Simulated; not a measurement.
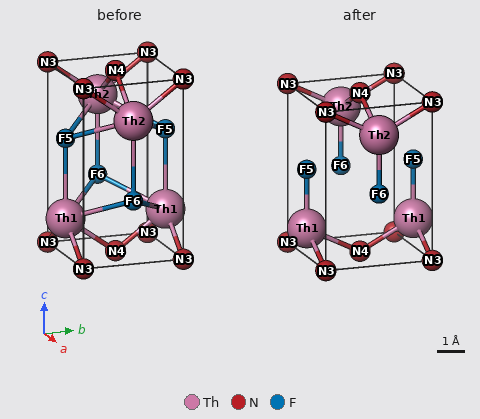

The structure of crystalline ThNF (built on the PbFCl type) (coarse preliminary run) before (left) and after (right) a relaxation, at one scale.

Style: ball-and-stick. Shown: the cell of the calculation, slightly off an axis.

Level of theory: DFT PBE, scalar-relativistic, plane waves, PAW.

The input:
```yaml
crystal:
  lattice:
    - [4.0172731093, 0.0, 0.0]
    - [0.0, 4.0172731093, 0.0]
    - [0.0, 0.0, 7.0825209123]
  atoms:
    - { symbol: Th, position: [0.5, 0.0, 0.2058] }
    - { symbol: Th, position: [0.0, 0.5, 0.7942] }
    - { symbol: "N", position: [0.0, 0.0, 0.0] }
    - { symbol: "N", position: [0.5, 0.5, 0.0] }
    - { symbol: F, position: [0.5, 0.0, 0.6497] }
    - { symbol: F, position: [0.0, 0.5, 0.3503] }
basis:
  ecutwfc: 420
  ecutrho_ratio: 4
kpoints:
  mp_grid: { grid: [6, 6, 4] }
hamiltonian:
  xc: pbe
scf:
  occupations: { method: gaussian, width: 0.05 }
output:
  forces: true
  stress: true
  eigenvalues: true
relax:
  f_tol: 0.04
  max_steps: 40
  cell: { stress_tol: 0.4, fix: [volume] }
```

Describe what moved and what it gained.

After 11 accepted moves (14 points after the start) the energy has fallen by 388 meV per atom. The largest force component goes from 5.7 to 0.00094 eV/Å. The pressure goes from −19.02 to −6.23 GPa. The line search rejected the trial step at point 8 of the run. The SCF was repeated twice at an unchanged geometry on a basis and grid sized afresh for the cell, which shifted the energy by 6.8 meV per atom at most. The largest moves relative to the cell, 0.63 Å, are those of F5 and F6. F6 goes along +c. By element the largest moves are F 0.63 Å, Th 0.18 Å. N stays in place. The drawn cell changes at constant volume: a = b 4.017 → 4.284 Å (+6.6 %), c 7.083 → 6.228 Å (−12.1 %). Near-neighbour distances that change, for instance: Th1–F5 3.144 → 2.318 Å, Th1–F6 3.019 → 3.478 Å, Th1–N3 2.482 → 2.408 Å. Bond angles that change, for instance: N3–Th1–N3 108.1° → 125.6°, Th1–N3–Th1 108.1° → 125.6°, N3–Th1–F5 126.0° → 117.2°. The space group stays P4/nmm (No. 129).

Run time: the PBE fixed-volume relaxation behind this (6 atoms in its input) needed 46 s on 4 threads (processor not recorded). The program was a development build.
